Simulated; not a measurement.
## Molecular dynamics of C2HAl (part 1 of 3)

The run: molecular dynamics of C2HAl. Method and program: RKS PBE-D4/def2-SVPD.

It belongs to a series of runs on one base structure; here: dynamics from the highest image of the converged band.

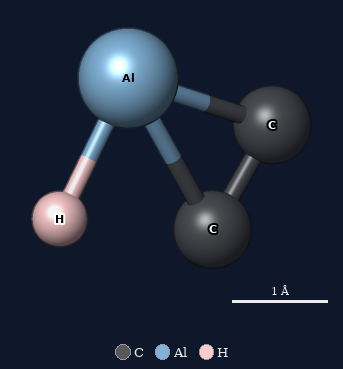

Fig. 1: The structure as given in the input (ball-and-stick view, seen at a tilt). Sticks mark near contacts. Bond lengths as drawn: Al–C 1.87 to 2.05 Å, Al–H 1.65 Å and C–C 1.27 Å.

**Input**
```yaml
crystal:
  periodic: [false, false, false]
  atoms:
    - { symbol: C, position_ang: [0.827684, -0.418758, 0.866032] }
    - { symbol: C, position_ang: [-0.427273, -0.236468, 0.822386] }
    - { symbol: Al, position_ang: [0.617283, 0.228698, -0.87559] }
    - { symbol: H, position_ang: [-1.017694, 0.426528, -0.812838] }
basis:
  gaussian: { orbitals: def2-SVPD }
hamiltonian:
  xc: pbe
  dispersion: d4
md:
  timestep: 0.5
  n_steps: 200
  ensemble: nve
  temperature: 100.0
  initial_velocities: maxwell_boltzmann
  seed: 11695
```

Machine: 1 thread of an x86-64 CPU, shared host.

Run as:
```bash
dft run input.yaml --threads 1 --pin off --max-ram 2048MiB --backend cpu --events-out ev --progress --plain --runs-dir out
```

**Log**
```
Engine: dft, x86_64-unknown-linux-gnu
Functional definition: PBE
  parameter kappa = 0.804
  parameter beta = 0.06672455060314922
  exchange = pbe_x(kappa = kappa, mu = beta*pi^2/3)
  correlation = pbe_c(beta = beta)
631 factors; their error is unknown
mean field evaluation 1: about -8657.0343 eV, gradient 5.8e1 eV
mean field evaluation 2: about -8476.9819 eV, gradient 1.8e2 eV
mean field evaluation 4: about -8660.5117 eV, gradient 5.7e1 eV
mean field evaluation 8: about -8670.3606 eV, gradient 2.5e0 eV
mean field evaluation 16: about -8670.3427 eV, gradient 2.1e-1 eV
mean field evaluation 32: about -8669.3085 eV, gradient 5.8e0 eV
mean field -8670.34292264 eV, -318.6292254376 hartree, gradient 2.5e-5 eV, S^2 0.000000; 2 other end points of the search recorded, 0 dependent functions left out
the calculation of the forces begins
reference -8670.34296348 eV, -318.6292269385 hartree; 13, 13 occupied and 59, 59 virtual orbitals, 631 factors
md step     0: t =     0.00 fs  T =   100.0 K  F+E_penalty+E_count = -8670.40957035 eV  E_kin = 0.025852 eV  conserved = -8670.38371835 eV  (74 SCF iters)
these checks for a lower state are left out or cut short: starts, cluster_reference, orbital_swaps, neighbouring_geometries, increment
631 factors; their error is unknown
mean field -8670.34263387 eV, -318.6292148254 hartree, gradient 1.2e-5 eV, S^2 0.000000; 0 other end points of the search recorded, 0 dependent functions left out
the calculation of the forces begins
reference -8670.34267476 eV, -318.6292163279 hartree; 13, 13 occupied and 59, 59 virtual orbitals, 631 factors
md step     1: t =     0.50 fs  T =    98.8 K  F+E_penalty+E_count = -8670.40926912 eV  E_kin = 0.025551 eV  conserved = -8670.38371774 eV  (36 SCF iters)
[... from here on the SCF iterations and repeated set-up lines of each step are left out, up to the last step ...]
md step     2: t =     1.00 fs  T =    95.5 K  F+E_penalty+E_count = -8670.40838741 eV  E_kin = 0.024677 eV  conserved = -8670.38371073 eV  (34 SCF iters)
md step     3: t =     1.50 fs  T =    90.3 K  F+E_penalty+E_count = -8670.40704671 eV  E_kin = 0.023349 eV  conserved = -8670.38369739 eV  (35 SCF iters)
md step     4: t =     2.00 fs  T =    84.3 K  F+E_penalty+E_count = -8670.40546772 eV  E_kin = 0.021789 eV  conserved = -8670.38367854 eV  (35 SCF iters)
md step     5: t =     2.50 fs  T =    78.5 K  F+E_penalty+E_count = -8670.40395648 eV  E_kin = 0.020301 eV  conserved = -8670.38365578 eV  (34 SCF iters)
md step     6: t =     3.00 fs  T =    74.5 K  F+E_penalty+E_count = -8670.40287905 eV  E_kin = 0.019248 eV  conserved = -8670.38363130 eV  (34 SCF iters)
md step     7: t =     3.50 fs  T =    73.6 K  F+E_penalty+E_count = -8670.40262677 eV  E_kin = 0.019019 eV  conserved = -8670.38360762 eV  (35 SCF iters)
md step     8: t =     4.00 fs  T =    77.3 K  F+E_penalty+E_count = -8670.40357707 eV  E_kin = 0.019990 eV  conserved = -8670.38358716 eV  (34 SCF iters)
md step     9: t =     4.50 fs  T =    87.0 K  F+E_penalty+E_count = -8670.40605605 eV  E_kin = 0.022484 eV  conserved = -8670.38357180 eV  (35 SCF iters)
md step    10: t =     5.00 fs  T =   103.5 K  F+E_penalty+E_count = -8670.41031012 eV  E_kin = 0.026748 eV  conserved = -8670.38356243 eV  (34 SCF iters)
md step    11: t =     5.50 fs  T =   127.4 K  F+E_penalty+E_count = -8670.41649283 eV  E_kin = 0.032934 eV  conserved = -8670.38355879 eV  (34 SCF iters)
md step    12: t =     6.00 fs  T =   159.0 K  F+E_penalty+E_count = -8670.42467017 eV  E_kin = 0.041111 eV  conserved = -8670.38355940 eV  (34 SCF iters)
md step    13: t =     6.50 fs  T =   198.4 K  F+E_penalty+E_count = -8670.43484460 eV  E_kin = 0.051283 eV  conserved = -8670.38356184 eV  (35 SCF iters)
md step    14: t =     7.00 fs  T =   245.4 K  F+E_penalty+E_count = -8670.44699394 eV  E_kin = 0.063431 eV  conserved = -8670.38356310 eV  (35 SCF iters)
md step    15: t =     7.50 fs  T =   300.0 K  F+E_penalty+E_count = -8670.46111932 eV  E_kin = 0.077559 eV  conserved = -8670.38356018 eV  (35 SCF iters)
md step    16: t =     8.00 fs  T =   362.6 K  F+E_penalty+E_count = -8670.47729455 eV  E_kin = 0.093744 eV  conserved = -8670.38355028 eV  (35 SCF iters)
md step    17: t =     8.50 fs  T =   433.9 K  F+E_penalty+E_count = -8670.49571134 eV  E_kin = 0.112180 eV  conserved = -8670.38353118 eV  (35 SCF iters)
md step    18: t =     9.00 fs  T =   515.3 K  F+E_penalty+E_count = -8670.51671597 eV  E_kin = 0.133215 eV  conserved = -8670.38350126 eV  (35 SCF iters, 3 dispersion substeps)
md step    19: t =     9.50 fs  T =   608.8 K  F+E_penalty+E_count = -8670.54083705 eV  E_kin = 0.157378 eV  conserved = -8670.38345933 eV  (35 SCF iters, 3 dispersion substeps)
md step    20: t =    10.00 fs  T =   717.2 K  F+E_penalty+E_count = -8670.56880685 eV  E_kin = 0.185403 eV  conserved = -8670.38340345 eV  (35 SCF iters, 3 dispersion substeps)
md step    21: t =    10.50 fs  T =   844.3 K  F+E_penalty+E_count = -8670.60158752 eV  E_kin = 0.218257 eV  conserved = -8670.38333053 eV  (36 SCF iters, 3 dispersion substeps)
md step    22: t =    11.00 fs  T =   994.8 K  F+E_penalty+E_count = -8670.64041808 eV  E_kin = 0.257185 eV  conserved = -8670.38323273 eV  (36 SCF iters, 3 dispersion substeps)
md step    23: t =    11.50 fs  T =  1175.3 K  F+E_penalty+E_count = -8670.68692893 eV  E_kin = 0.303840 eV  conserved = -8670.38308891 eV  (37 SCF iters, 3 dispersion substeps)
md step    24: t =    12.00 fs  T =  1394.9 K  F+E_penalty+E_count = -8670.74344752 eV  E_kin = 0.360605 eV  conserved = -8670.38284266 eV  (43 SCF iters, 3 dispersion substeps)
md step    25: t =    12.50 fs  T =  1666.8 K  F+E_penalty+E_count = -8670.81356849 eV  E_kin = 0.430897 eV  conserved = -8670.38267155 eV  (43 SCF iters, 3 dispersion substeps)
md step    26: t =    13.00 fs  T =  1993.9 K  F+E_penalty+E_count = -8670.89873685 eV  E_kin = 0.515471 eV  conserved = -8670.38326544 eV  (74 SCF iters, 3 dispersion substeps)
md step    27: t =    13.50 fs  T =  2361.2 K  F+E_penalty+E_count = -8670.99399364 eV  E_kin = 0.610430 eV  conserved = -8670.38356351 eV  (36 SCF iters, 3 dispersion substeps)
md step    28: t =    14.00 fs  T =  2752.9 K  F+E_penalty+E_count = -8671.09544189 eV  E_kin = 0.711685 eV  conserved = -8670.38375726 eV  (34 SCF iters, 3 dispersion substeps)
md step    29: t =    14.50 fs  T =  3158.6 K  F+E_penalty+E_count = -8671.20046431 eV  E_kin = 0.816551 eV  conserved = -8670.38391311 eV  (31 SCF iters, 3 dispersion substeps)
md step    30: t =    15.00 fs  T =  3569.7 K  F+E_penalty+E_count = -8671.30688973 eV  E_kin = 0.922844 eV  conserved = -8670.38404611 eV  (32 SCF iters, 3 dispersion substeps)
md step    31: t =    15.50 fs  T =  3979.1 K  F+E_penalty+E_count = -8671.41282730 eV  E_kin = 1.028667 eV  conserved = -8670.38416049 eV  (31 SCF iters, 3 dispersion substeps)
md step    32: t =    16.00 fs  T =  4380.3 K  F+E_penalty+E_count = -8671.51664140 eV  E_kin = 1.132384 eV  conserved = -8670.38425770 eV  (31 SCF iters, 3 dispersion substeps)
md step    33: t =    16.50 fs  T =  4768.0 K  F+E_penalty+E_count = -8671.61695248 eV  E_kin = 1.232613 eV  conserved = -8670.38433904 eV  (31 SCF iters, 3 dispersion substeps)
md step    34: t =    17.00 fs  T =  5137.8 K  F+E_penalty+E_count = -8671.71263417 eV  E_kin = 1.328228 eV  conserved = -8670.38440600 eV  (31 SCF iters, 3 dispersion substeps)
md step    35: t =    17.50 fs  T =  5486.4 K  F+E_penalty+E_count = -8671.80280151 eV  E_kin = 1.418341 eV  conserved = -8670.38446029 eV  (30 SCF iters, 3 dispersion substeps)
md step    36: t =    18.00 fs  T =  5811.1 K  F+E_penalty+E_count = -8671.88679132 eV  E_kin = 1.502287 eV  conserved = -8670.38450385 eV  (31 SCF iters, 3 dispersion substeps)
md step    37: t =    18.50 fs  T =  6110.2 K  F+E_penalty+E_count = -8671.96413767 eV  E_kin = 1.579600 eV  conserved = -8670.38453802 eV  (31 SCF iters, 3 dispersion substeps)
md step    38: t =    19.00 fs  T =  6382.4 K  F+E_penalty+E_count = -8672.03454920 eV  E_kin = 1.649985 eV  conserved = -8670.38456422 eV  (31 SCF iters, 3 dispersion substeps)
md step    39: t =    19.50 fs  T =  6627.3 K  F+E_penalty+E_count = -8672.09788417 eV  E_kin = 1.713300 eV  conserved = -8670.38458375 eV  (31 SCF iters, 3 dispersion substeps)
md step    40: t =    20.00 fs  T =  6844.8 K  F+E_penalty+E_count = -8672.15412521 eV  E_kin = 1.769528 eV  conserved = -8670.38459750 eV  (31 SCF iters, 3 dispersion substeps)
md step    41: t =    20.50 fs  T =  7035.2 K  F+E_penalty+E_count = -8672.20335624 eV  E_kin = 1.818749 eV  conserved = -8670.38460681 eV  (30 SCF iters, 3 dispersion substeps)
md step    42: t =    21.00 fs  T =  7199.2 K  F+E_penalty+E_count = -8672.24573870 eV  E_kin = 1.861127 eV  conserved = -8670.38461215 eV  (28 SCF iters, 3 dispersion substeps)
md step    43: t =    21.50 fs  T =  7337.5 K  F+E_penalty+E_count = -8672.28149292 eV  E_kin = 1.896878 eV  conserved = -8670.38461460 eV  (29 SCF iters, 3 dispersion substeps)
md step    44: t =    22.00 fs  T =  7451.1 K  F+E_penalty+E_count = -8672.31087778 eV  E_kin = 1.926263 eV  conserved = -8670.38461435 eV  (29 SCF iters, 3 dispersion substeps)
md step    45: t =    22.50 fs  T =  7541.3 K  F+E_penalty+E_count = -8672.33417597 eV  E_kin = 1.949564 eV  conserved = -8670.38461195 eV  (30 SCF iters, 3 dispersion substeps)
md step    46: t =    23.00 fs  T =  7609.0 K  F+E_penalty+E_count = -8672.35168034 eV  E_kin = 1.967073 eV  conserved = -8670.38460760 eV  (30 SCF iters, 3 dispersion substeps)
md step    47: t =    23.50 fs  T =  7655.4 K  F+E_penalty+E_count = -8672.36368473 eV  E_kin = 1.979083 eV  conserved = -8670.38460138 eV  (30 SCF iters, 3 dispersion substeps)
md step    48: t =    24.00 fs  T =  7681.7 K  F+E_penalty+E_count = -8672.37047826 eV  E_kin = 1.985885 eV  conserved = -8670.38459310 eV  (30 SCF iters, 3 dispersion substeps)
md step    49: t =    24.50 fs  T =  7689.0 K  F+E_penalty+E_count = -8672.37234529 eV  E_kin = 1.987763 eV  conserved = -8670.38458244 eV  (29 SCF iters, 3 dispersion substeps)
md step    50: t =    25.00 fs  T =  7678.3 K  F+E_penalty+E_count = -8672.36957168 eV  E_kin = 1.985003 eV  conserved = -8670.38456855 eV  (29 SCF iters, 3 dispersion substeps)
md step    51: t =    25.50 fs  T =  7650.9 K  F+E_penalty+E_count = -8672.36245942 eV  E_kin = 1.977909 eV  conserved = -8670.38455067 eV  (29 SCF iters, 3 dispersion substeps)
md step    52: t =    26.00 fs  T =  7608.0 K  F+E_penalty+E_count = -8672.35134284 eV  E_kin = 1.966815 eV  conserved = -8670.38452833 eV  (30 SCF iters, 3 dispersion substeps)
md step    53: t =    26.50 fs  T =  7551.1 K  F+E_penalty+E_count = -8672.33660222 eV  E_kin = 1.952101 eV  conserved = -8670.38450154 eV  (30 SCF iters, 3 dispersion substeps)
md step    54: t =    27.00 fs  T =  7481.8 K  F+E_penalty+E_count = -8672.31867081 eV  E_kin = 1.934200 eV  conserved = -8670.38447070 eV  (30 SCF iters, 3 dispersion substeps)
md step    55: t =    27.50 fs  T =  7402.1 K  F+E_penalty+E_count = -8672.29803190 eV  E_kin = 1.913595 eV  conserved = -8670.38443693 eV  (30 SCF iters, 3 dispersion substeps)
md step    56: t =    28.00 fs  T =  7313.9 K  F+E_penalty+E_count = -8672.27520236 eV  E_kin = 1.890800 eV  conserved = -8670.38440204 eV  (30 SCF iters, 3 dispersion substeps)
md step    57: t =    28.50 fs  T =  7219.3 K  F+E_penalty+E_count = -8672.25070585 eV  E_kin = 1.866338 eV  conserved = -8670.38436799 eV  (29 SCF iters, 3 dispersion substeps)
md step    58: t =    29.00 fs  T =  7120.2 K  F+E_penalty+E_count = -8672.22503919 eV  E_kin = 1.840702 eV  conserved = -8670.38433730 eV  (30 SCF iters, 3 dispersion substeps)
md step    59: t =    29.50 fs  T =  7018.1 K  F+E_penalty+E_count = -8672.19863391 eV  E_kin = 1.814322 eV  conserved = -8670.38431212 eV  (29 SCF iters, 3 dispersion substeps)
md step    60: t =    30.00 fs  T =  6914.5 K  F+E_penalty+E_count = -8672.17182040 eV  E_kin = 1.787526 eV  conserved = -8670.38429439 eV  (30 SCF iters, 3 dispersion substeps)
md step    61: t =    30.50 fs  T =  6810.0 K  F+E_penalty+E_count = -8672.14479811 eV  E_kin = 1.760513 eV  conserved = -8670.38428531 eV  (29 SCF iters, 3 dispersion substeps)
md step    62: t =    31.00 fs  T =  6704.8 K  F+E_penalty+E_count = -8672.11761675 eV  E_kin = 1.733331 eV  conserved = -8670.38428536 eV  (30 SCF iters, 3 dispersion substeps)
md step    63: t =    31.50 fs  T =  6598.6 K  F+E_penalty+E_count = -8672.09017153 eV  E_kin = 1.705878 eV  conserved = -8670.38429357 eV  (30 SCF iters, 3 dispersion substeps)
md step    64: t =    32.00 fs  T =  6490.4 K  F+E_penalty+E_count = -8672.06221608 eV  E_kin = 1.677907 eV  conserved = -8670.38430868 eV  (31 SCF iters, 3 dispersion substeps)
md step    65: t =    32.50 fs  T =  6378.8 K  F+E_penalty+E_count = -8672.03338825 eV  E_kin = 1.649060 eV  conserved = -8670.38432812 eV  (31 SCF iters, 3 dispersion substeps)
md step    66: t =    33.00 fs  T =  6262.2 K  F+E_penalty+E_count = -8672.00325048 eV  E_kin = 1.618901 eV  conserved = -8670.38434957 eV  (30 SCF iters, 3 dispersion substeps)
md step    67: t =    33.50 fs  T =  6138.6 K  F+E_penalty+E_count = -8671.97133313 eV  E_kin = 1.586963 eV  conserved = -8670.38437033 eV  (31 SCF iters, 3 dispersion substeps)
md step    68: t =    34.00 fs  T =  6006.5 K  F+E_penalty+E_count = -8671.93717716 eV  E_kin = 1.552789 eV  conserved = -8670.38438814 eV  (31 SCF iters, 3 dispersion substeps)
md step    69: t =    34.50 fs  T =  5864.0 K  F+E_penalty+E_count = -8671.90036795 eV  E_kin = 1.515966 eV  conserved = -8670.38440151 eV  (31 SCF iters, 3 dispersion substeps)
md step    70: t =    35.00 fs  T =  5710.0 K  F+E_penalty+E_count = -8671.86055483 eV  E_kin = 1.476145 eV  conserved = -8670.38440991 eV  (32 SCF iters, 3 dispersion substeps)
md step    71: t =    35.50 fs  T =  5543.3 K  F+E_penalty+E_count = -8671.81745445 eV  E_kin = 1.433041 eV  conserved = -8670.38441311 eV  (31 SCF iters, 3 dispersion substeps)
md step    72: t =    36.00 fs  T =  5363.0 K  F+E_penalty+E_count = -8671.77084782 eV  E_kin = 1.386437 eV  conserved = -8670.38441127 eV  (32 SCF iters, 3 dispersion substeps)
md step    73: t =    36.50 fs  T =  5168.5 K  F+E_penalty+E_count = -8671.72057548 eV  E_kin = 1.336171 eV  conserved = -8670.38440458 eV  (32 SCF iters, 3 dispersion substeps)
md step    74: t =    37.00 fs  T =  4959.5 K  F+E_penalty+E_count = -8671.66653547 eV  E_kin = 1.282143 eV  conserved = -8670.38439289 eV  (32 SCF iters, 3 dispersion substeps)
md step    75: t =    37.50 fs  T =  4735.9 K  F+E_penalty+E_count = -8671.60868961 eV  E_kin = 1.224314 eV  conserved = -8670.38437540 eV  (33 SCF iters, 3 dispersion substeps)
md step    76: t =    38.00 fs  T =  4497.6 K  F+E_penalty+E_count = -8671.54707970 eV  E_kin = 1.162729 eV  conserved = -8670.38435055 eV  (33 SCF iters, 3 dispersion substeps)
md step    77: t =    38.50 fs  T =  4245.5 K  F+E_penalty+E_count = -8671.48185238 eV  E_kin = 1.097536 eV  conserved = -8670.38431647 eV  (33 SCF iters, 3 dispersion substeps)
md step    78: t =    39.00 fs  T =  3980.4 K  F+E_penalty+E_count = -8671.41328920 eV  E_kin = 1.029019 eV  conserved = -8670.38427035 eV  (33 SCF iters, 3 dispersion substeps)
md step    79: t =    39.50 fs  T =  3704.3 K  F+E_penalty+E_count = -8671.34184337 eV  E_kin = 0.957634 eV  conserved = -8670.38420941 eV  (33 SCF iters, 3 dispersion substeps)
md step    80: t =    40.00 fs  T =  3419.6 K  F+E_penalty+E_count = -8671.26817701 eV  E_kin = 0.884046 eV  conserved = -8670.38413108 eV  (84 SCF iters, 3 dispersion substeps)
md step    81: t =    40.50 fs  T =  3130.0 K  F+E_penalty+E_count = -8671.19319178 eV  E_kin = 0.809158 eV  conserved = -8670.38403410 eV  (35 SCF iters, 3 dispersion substeps)
md step    82: t =    41.00 fs  T =  2839.7 K  F+E_penalty+E_count = -8671.11803852 eV  E_kin = 0.734119 eV  conserved = -8670.38392001 eV  (36 SCF iters, 3 dispersion substeps)
md step    83: t =    41.50 fs  T =  2554.1 K  F+E_penalty+E_count = -8671.04408623 eV  E_kin = 0.660290 eV  conserved = -8670.38379580 eV  (36 SCF iters, 3 dispersion substeps)
md step    84: t =    42.00 fs  T =  2278.9 K  F+E_penalty+E_count = -8670.97282721 eV  E_kin = 0.589153 eV  conserved = -8670.38367375 eV  (36 SCF iters, 3 dispersion substeps)
md step    85: t =    42.50 fs  T =  2019.8 K  F+E_penalty+E_count = -8670.90572818 eV  E_kin = 0.522162 eV  conserved = -8670.38356585 eV  (35 SCF iters, 3 dispersion substeps)
md step    86: t =    43.00 fs  T =  1781.8 K  F+E_penalty+E_count = -8670.84409905 eV  E_kin = 0.460623 eV  conserved = -8670.38347616 eV  (36 SCF iters, 3 dispersion substeps)
md step    87: t =    43.50 fs  T =  1569.1 K  F+E_penalty+E_count = -8670.78905360 eV  E_kin = 0.405651 eV  conserved = -8670.38340213 eV  (36 SCF iters, 3 dispersion substeps)
md step    88: t =    44.00 fs  T =  1385.6 K  F+E_penalty+E_count = -8670.74153799 eV  E_kin = 0.358196 eV  conserved = -8670.38334212 eV  (38 SCF iters, 3 dispersion substeps)
md step    89: t =    44.50 fs  T =  1234.1 K  F+E_penalty+E_count = -8670.70234371 eV  E_kin = 0.319046 eV  conserved = -8670.38329729 eV  (36 SCF iters, 3 dispersion substeps)
```

Cost: the PBE-D4/def2-SVPD dynamics run behind this (4 atoms in its input) took 8 min (wall time) on one thread (processor not recorded). The program was a development build.
